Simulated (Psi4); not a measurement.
Polarizability calculation, with input and output: CF3 (charge +1)

CF3, charge +1, SMILES F[C+](F)F, computed with PBE0/6-31G*, RKS (Psi4 1.11).

The geometry comes from this level: PBE0-D4/def2-TZVP.

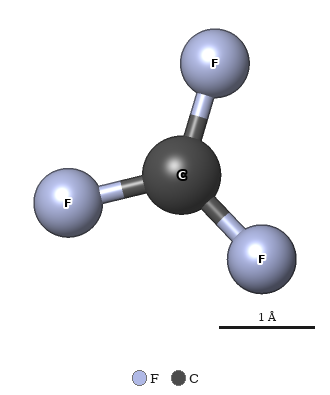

**Figure 1.** The structure (ball-and-stick view, seen at a tilt). Bond lengths as drawn: C–F 1.23 Å.

Input file (calc.inp):
```
memory 1600 mb

molecule mol {
  1 1
  F      0.698600    -0.114600     1.005400
  C      0.000000     0.000000     0.000000
  F     -0.609500    -0.973400    -0.439400
  F     -0.089000     1.088000    -0.566000
  symmetry c1
}

set globals {
  basis 6-31G*
  puream true
  scf_type pk
  dft_radial_points 99
  dft_spherical_points 590
}

e = properties('pbe0', properties=['dipole_polarizabilities'])
```

Hardware: 1 thread of AMD EPYC (Zen 5), 16 GiB of memory available, shared host.

Command:
```bash
psi4 -n 1 calc.inp calc.out
```

Log:
```
Psi4 1.11 release

   => Loading Basis Set <=

    Name: 6-31G*
    Role: ORBITAL
    Keyword: BASIS

         ---------------------------------------------------------
                                   SCF
                              RKS Reference
                        1 Threads,   1525 MiB Core
         ---------------------------------------------------------

  ==> Geometry <==

    Molecular point group: c1
    Full point group: C1

    Geometry (in Angstrom), charge = 1, multiplicity = 1:

       Center              X                  Y                   Z               Mass
    ------------   -----------------  -----------------  -----------------  -----------------
         F            0.698572464171    -0.114600000000     1.005400000000    18.998403162730
         C           -0.000027535829    -0.000000000000     0.000000000000    12.000000000000
         F           -0.609527535829    -0.973400000000    -0.439400000000    18.998403162730
         F           -0.089027535829     1.088000000000    -0.566000000000    18.998403162730

  Running in c1 symmetry.

  Rotational constants: A =      0.39125  B =      0.39120  C =      0.19561 [cm^-1]
  Rotational constants: A =  11729.33360  B =  11727.96025  C =   5864.32344 [MHz]
  Nuclear repulsion =  130.092792016670501

  Charge       = 1
  Multiplicity = 1
  Electrons    = 32
  Nalpha       = 16
  Nbeta        = 16

  ==> Algorithm <==

  SCF Algorithm Type is PK.
  DIIS enabled.
  MOM disabled.
  Fractional occupation disabled.
  Guess Type is SAD.
  Energy threshold   = 1.00e-06
  Density threshold  = 1.00e-06
  Integral threshold = 1.00e-12

  ==> Primary Basis <==

  Basis Set: 6-31G*
    Blend: 6-31G*
    Number of shells: 24
    Number of basis functions: 56
    Number of Cartesian functions: 60
    Spherical Harmonics?: true
    Max angular momentum: 2

  ==> DFT Potential <==

   => LibXC <=

    Version 7.1.2

   => Composite Functional: PBE0 <=

    PBE0 Hyb-GGA Exchange-Correlation Functional

    Deriv               =              1
    GGA                 =           TRUE
    Meta                =          FALSE

    Exchange Hybrid     =           TRUE
    MP2 Hybrid          =          FALSE

   => Exchange Functionals <=

    0.7500   Perdew, Burke & Ernzerhof

   => Exact (HF) Exchange <=

    0.2500               HF

   => Correlation Functionals <=

    1.0000   Perdew, Burke & Ernzerhof

   => LibXC Density Thresholds  <==

    XC_HYB_GGA_XC_PBEH:  1.00E-15

   => Molecular Quadrature <=

    Radial Scheme          =       TREUTLER
    Pruning Scheme         =           NONE
    Nuclear Scheme         =       TREUTLER

    Blocking Scheme        =         OCTREE
    BS radius alpha        =              1
    Pruning alpha          =              1
    Radial Points          =             99
    Spherical Points       =            590
    Total Points           =         222943
    Total Blocks           =           1687
    Max Points             =            256
    Max Functions          =             55
    Weights Tolerance      =       1.00E-15

  ==> Integral Setup <==

  Using in-core PK algorithm.
   Calculation information:
      Number of atoms:                   4
      Number of AO shells:              24
      Number of primitives:             60
      Number of atomic orbitals:        60
      Number of basis functions:        56

      Integral cutoff                 1.00e-12
      Number of threads:                 1

  Performing in-core PK
  Using 2548812 doubles for integral storage.
  We computed 43923 shell quartets total.
  Whereas there are 45150 unique shell quartets.

  ==> DiskJK: Disk-Based J/K Matrices <==

    J tasked:                  Yes
    K tasked:                  Yes
    wK tasked:                  No
    Memory [MiB]:              811
    Schwarz Cutoff:          1E-12

  Cached 100.0% of DFT collocation blocks in 0.325 [GiB].

  Minimum eigenvalue in the overlap matrix is 1.9701427984E-02.
  Reciprocal condition number of the overlap matrix is 5.3825766982E-03.
    Using symmetric orthogonalization.

  ==> Pre-Iterations <==

  SCF Guess: Superposition of Atomic Densities via on-the-fly atomic UHF (no occupation information).

   -------------------------
    Irrep   Nso     Nmo
   -------------------------
     A         56      56
   -------------------------
    Total      56      56
   -------------------------

  ==> Iterations <==

                        Total Energy        Delta E     RMS |[F,P]|

   @RKS iter SAD:  -337.41232686821814   -3.37412e+02   0.00000e+00
   @RKS iter   1:  -336.84552519597122    5.66802e-01   7.36060e-03 DIIS/ADIIS
   @RKS iter   2:  -336.79071233260851    5.48129e-02   1.07550e-02 DIIS/ADIIS
   @RKS iter   3:  -336.90825027960625   -1.17538e-01   6.08465e-04 DIIS/ADIIS
   @RKS iter   4:  -336.90862607213643   -3.75793e-04   6.70106e-05 DIIS
   @RKS iter   5:  -336.90863169253902   -5.62040e-06   5.29781e-06 DIIS
   @RKS iter   6:  -336.90863172476975   -3.22307e-08   7.61093e-07 DIIS
  Energy and wave function converged.

  ==> Post-Iterations <==

   Electrons on quadrature grid:
      Ntotal   =   31.9999999074 ; deviation = -9.261e-08

    Orbital Energies [Eh]
    ---------------------

    Doubly Occupied:

       1A    -25.215597     2A    -25.215591     3A    -25.215534
       4A    -10.904737     5A     -1.775704     6A     -1.683372
       7A     -1.683368     8A     -1.075324     9A     -1.007423
      10A     -1.007418    11A     -0.969857    12A     -0.850449
      13A     -0.850441    14A     -0.834540    15A     -0.834537
      16A     -0.796249

    Virtual:

      17A     -0.377912    18A     -0.204756    19A      0.002217
      20A      0.002248    21A      0.180339    22A      0.198769
      23A      0.198777    24A      0.213047    25A      0.823925
      26A      0.823930    27A      0.840314    28A      0.840335
      29A      0.848941    30A      1.005551    31A      1.005574
      32A      1.024478    33A      1.042500    34A      1.042507
      35A      1.097131    36A      1.185122    37A      1.338675
      38A      1.338730    39A      1.468788    40A      1.468810
      41A      1.500335    42A      1.612582    43A      1.612655
      44A      1.692023    45A      1.715671    46A      1.715721
      47A      1.716262    48A      1.839200    49A      1.886452
      50A      2.352688    51A      2.352722    52A      2.622495
      53A      2.622543    54A      2.856547    55A      2.856550
      56A      2.887706

    Final Occupation by Irrep:
              A
    DOCC [    16 ]
    NA   [    16 ]
    NB   [    16 ]

  @RKS Final Energy:  -336.90863172476975

   => Energetics <=

    Nuclear Repulsion Energy =            130.0927920166705007
    One-Electron Energy =                -714.6499987958561633
    Two-Electron Energy =                 275.0307041583575369
    DFT Exchange-Correlation Energy =     -27.3821291039415975
    Empirical Dispersion Energy =           0.0000000000000000
    VV10 Nonlocal Energy =                  0.0000000000000000
    Total Energy =                       -336.9086317247697480

Computation Completed

Properties will be evaluated at   0.000000,   0.000000,   0.000000 [a0]

Properties computed using the PBE0 density matrix

 Multipole Moments:

 ------------------------------------------------------------------------------------
     Multipole            Electronic (a.u.)      Nuclear  (a.u.)        Total (a.u.)
 ------------------------------------------------------------------------------------

 L = 1.  Multiply by 2.5417464519 to convert [e a0] to [Debye]
 Dipole X            :         -0.0000226           -0.0000164           -0.0000390
 Dipole Y            :          0.0000226            0.0000000            0.0000226
 Dipole Z            :          0.0000067            0.0000000            0.0000067
 Magnitude           :                                                    0.0000456

 ------------------------------------------------------------------------------------

         ---------------------------------------------------------
                       CPSCF Linear Response Solver
         ---------------------------------------------------------

   ==> Requested Responses <==

    Dipole polarizabilities

   ==> Coupled-Perturbed RKS Solver <==

    Maxiter             =         100
    Convergence         =   1.000E-06
    Number of equations =           3
   -----------------------------------------------------
     Iter   Residual RMS      Max RMS  Remain  Time [s]
   -----------------------------------------------------
    Guess      2.641e+00    2.731e+00       3         1
        1      1.219e+00    1.289e+00       3         2
        2      1.722e-01    1.928e-01       3         2
        3      2.115e-02    2.250e-02       3         3
        4      3.372e-03    3.639e-03       3         4
        5      3.448e-04    3.743e-04       3         4
        6      6.145e-05    6.426e-05       3         5
        7      1.924e-05    2.236e-05       3         6
        8      4.365e-06    4.716e-06       3         6
        9      1.152e-06    1.425e-06       2         7
       10      4.763e-07    3.260e-07       0         8
   -----------------------------------------------------

    Solver has converged.

   ==> Response Properties <==

    => Dipole polarizabilities <=

              X          Y          Z
    ----- ---------- ---------- ----------
      X      9.16980    1.00983    2.47488
      Y      1.00983   12.26650   -0.73551
      Z      2.47488   -0.73551   10.76253

	total time  =         11 seconds =       0.18 minutes

    Psi4 run time: 0:00:11.02
```

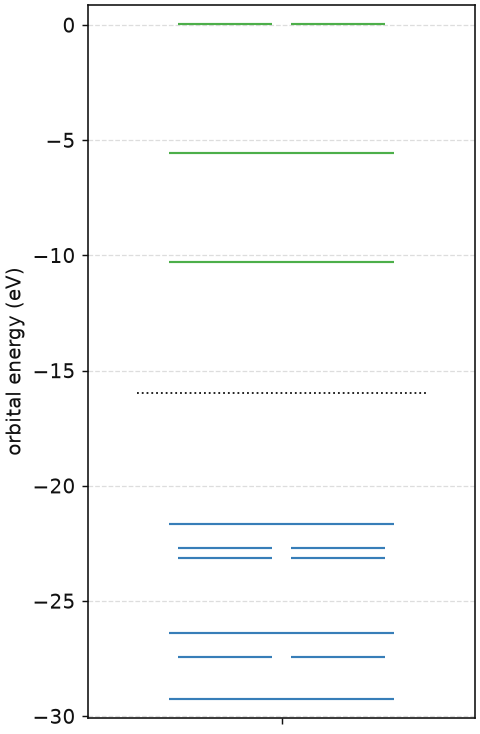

**Figure 2.** Orbital energies near the frontier; the dotted line parts filled from empty levels, and levels within 0.02 eV of each other stand side by side. Highest filled −21.67 eV, lowest empty −10.28 eV, 11.39 eV apart.

Key numbers:

- outcome: converged
- total energy: −336.908632 hartree
- basis functions: 56
- HOMO: −21.67 eV
- LUMO: −10.28 eV
- wall time: 12 s
- peak memory: 0.56 GiB
